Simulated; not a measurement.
# TaAgS3: one candidate of a structure search, part 3 of 3

Aim: relax a trial structure of TaAgS3 and see where it ends.

DFT PBE, scalar-relativistic, plane waves, PAW.

**5. Spin check on a coarse mesh**

The input, input.yaml:

```yaml
crystal:
  lattice:
    - [5.1067442359, 0.0, 0.0]
    - [-2.553372118, 4.4225702389, 0.0]
    - [0.0, 0.0, 5.5017280457]
  atoms:
    - { symbol: Ta, position: [0.0, 0.0, 0.5], spin: 1.0 }
    - { symbol: Ag, position: [0.0, 0.0, 0.0], spin: 1.0 }
    - { symbol: S, position: [0.5, 0.0, 0.5] }
    - { symbol: S, position: [0.0, 0.5, 0.5] }
    - { symbol: S, position: [0.5, 0.5, 0.5] }
basis:
  ecutwfc: 420
kpoints:
  mp_grid: { grid: [6, 6, 4] }
hamiltonian:
  xc: pbe
scf:
  occupations: { method: gaussian, width: 0.1 }
  lower_state_search: "off"
output:
  forces: true
  stress: true
  eigenvalues: true
  populations: true
magnetization:
  spin_polarized: true
```

Started as:

```
$ dft run input.yaml --threads 1 --pin off --max-ram 2048MiB --backend cpu --events-out ev --progress --plain --runs-dir out
```

Standard output, cut to the lines that bear on the results:

```text
[...]
SCF converged after 17 iterations
Magnetization: -0.0000 μB (25.0000 up, 25.0000 down)
Absolute magnetization: 0.0000 μB (∫|ρ↑−ρ↓|, with the PAW one-centre terms)
Spin contamination: 0.0000 ħ² per cell (⟨S²⟩ above its minimum at these occupations)
[...]
       -0.000000       0.035405       0.000000
        0.000000       0.000000      -0.000361
  P = ⅓ Tr σ = 0.0235 GPa (0.235 kbar)
--- Band table (eV; the first three rows and the last of 42) ---
[...]
--- Löwdin populations: 5 sites ---
  site symbol       q [e]    m [muB]
     0     Ta     12.7182    -0.0000
     1     Ag     18.7584     0.0000
     2      S      6.0642     0.0000
     3      S      6.0642     0.0000
     4      S      6.0642     0.0000
  spilling = 0.006617 (of n_electrons = 50.000000)
```

It took 19 s on 1 thread of Arm Neoverse V1, shared host; peak memory 0.45 GiB.

By site:

| atom | Löwdin electrons |
| --- | --- |
| Ta1 | 12.72 |
| Ag2 | 18.76 |
| S3 | 6.06 |
| S4 | 6.06 |
| S5 | 6.06 |

The Löwdin counts miss 0.33 of the 50 electrons, which the atomic orbitals do not span, so they are no charges.

The same cell is solved with trial moments on Ag and Ta. The largest site moment that stays is 0.00 μB and the cell's total 0.00 μB. The workflow keeps spin only above 0.25 μB on a site, so the next run goes without spin.

**6. Full relaxation**

The end of the coarse run is made exact in the group found at a tolerance of 0.06 Å and reduced to its primitive cell.

The input, input.yaml:

```yaml
crystal:
  lattice:
    - [5.1067442359, 0.0, 0.0]
    - [-2.553372118, 4.4225702389, 0.0]
    - [0.0, 0.0, 5.5017280457]
  atoms:
    - { symbol: Ta, position: [0.0, 0.0, 0.5] }
    - { symbol: Ag, position: [0.0, 0.0, 0.0] }
    - { symbol: S, position: [0.5, 0.0, 0.5] }
    - { symbol: S, position: [0.0, 0.5, 0.5] }
    - { symbol: S, position: [0.5, 0.5, 0.5] }
basis:
  ecutwfc: 420
kpoints:
  mp_grid: { grid: [12, 12, 8] }
hamiltonian:
  xc: pbe
scf:
  occupations: { method: gaussian, width: 0.1 }
output:
  forces: true
  stress: true
  eigenvalues: true
  write_density: true
  write_potential: true
  elf: true
  volumetric_format: npy
relax:
  adjacent_minimum: "off"
  f_tol: 0.01
  max_steps: 80
  cell: { stress_tol: 0.05 }
```

Started as:

```
$ dft run input.yaml --threads 1 --pin off --max-ram 2048MiB --backend cpu --events-out ev --progress --plain --runs-dir out
```

Standard output, cut to the lines that bear on the results:

```text
Warning: RAYON_NUM_THREADS=1 ignored (pool sized by the plan → 1); use --threads N
[...]
[... 5 set-up lines as earlier in the session ...]
[...]
Crystal: 5 atoms, lattice volume = 124.256 Å³
[...]
    - [5.116019501936836, 2.891993049988741e-11, 0.0]
    - [-2.558009750993463, 4.430602854919451, 0.0]
    - [0.0, 0.0, 5.5026911450632126]
  atoms:
    - { symbol: Ta, position: [6.117155146474186e-36, 2.1773876279159545e-36, 0.5000000000000001] }
    - { symbol: Ag, position: [1.6873818787721953e-35, -1.4515917520807295e-36, 0.0] }
    - { symbol: S, position: [0.5, -4.0389678347315804e-28, 0.5000000000000001] }
    - { symbol: S, position: [-5.551115123125783e-17, 0.5, 0.5000000000000001] }
    - { symbol: S, position: [0.5, 0.5, 0.5000000000000001] }
```

It took 64 s on 1 thread of Arm Neoverse V1, shared host; peak memory 0.57 GiB.

The steps of the relaxation:

| step | energy from step 1 (eV/cell) | largest force component (eV/Å) | pressure (GPa) | volume (Å³) |
| --- | --- | --- | --- | --- |
| 1 | 0.0000 | 0.0000 | 0.33 | 124.26 |
| 2 | -0.0007 | 0.0000 | 0.02 | 124.73 |
| 3 | -0.0007 | 0.0000 | 0.02 | 124.73 |

Step 1 is the start. Step 3 repeats the geometry before it on a plane-wave basis chosen anew for that cell, so its energy need not be comparable with the rows above.

|  | before | after | change |
| --- | --- | --- | --- |
| a (Å) | 5.107 | 5.116 | +0.2 % |
| b (Å) | 5.107 | 5.116 | +0.2 % |
| c (Å) | 5.502 | 5.503 | 0.0 % |
| volume (Å³/atom) | 24.85 | 24.95 | +0.4 % |
| shortest distance (Å) | 2.553 | 2.558 | +0.2 % |
| space group (0.01 Å) | P6/mmm | P6/mmm | same |

Forces and stress were held to the start's 24 operations: a distortion of lower symmetry was not tested.

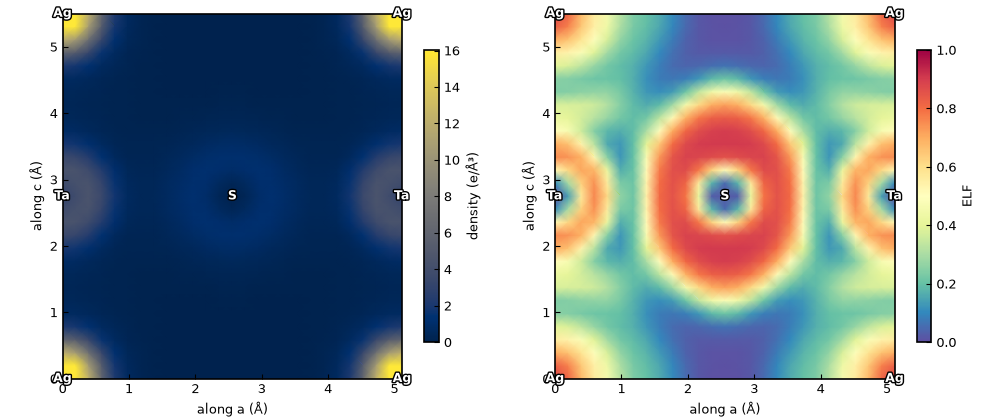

Density (left) and ELF (right) in a lattice plane of the grid's cell (edges 5.12 and 5.50 Å, at 0.000 of the third edge), which holds Ta and Ag and S. Only atoms in the plane are labelled; the density scale stops at 16.03 e/Å³. Both are smooth fields of the valence electrons: close to the nuclei they are not physical.

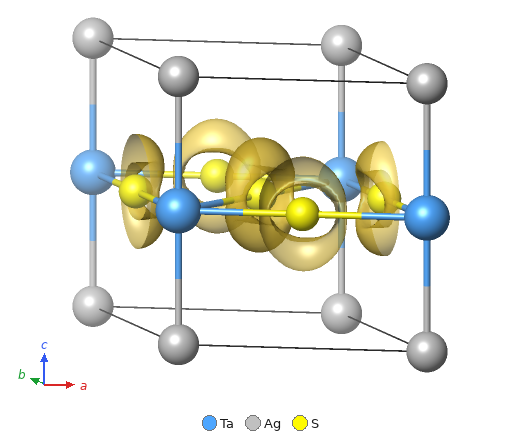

Surface of ELF = 0.84, drawn in one cell.

The highest ELF values outside the cores: 0.90 beside S, off the lines to its neighbours, 0.8 Å from S.

**7. Results**

What follows sums up all 3 parts. Changes of volume or cell count from the first structure of part 1.

| quantity | value |
| --- | --- |
| symmetry at the end (tolerance 0.05 Å) | space group P6/mmm (No. 191) |
| conventional cell | a = 5.116 Å, b = 5.116 Å, c = 5.503 Å, α = 90.00°, β = 90.00°, γ = 120.00° |
| volume | 24.95 Å³/atom |
| energy over the elements | +0.41 eV/atom |
| gap on the mesh | none (metal) |

The space group P6/mmm (No. 191) is kept, and the volume per atom grows by 114.6 % from the first guess. With a positive formation energy it can't be a ground state. No finished test with a distortion of lower symmetry is shown, so the end may be a saddle point. The runs treat Ta without spin-orbit coupling. Other magnetic orders were not searched.
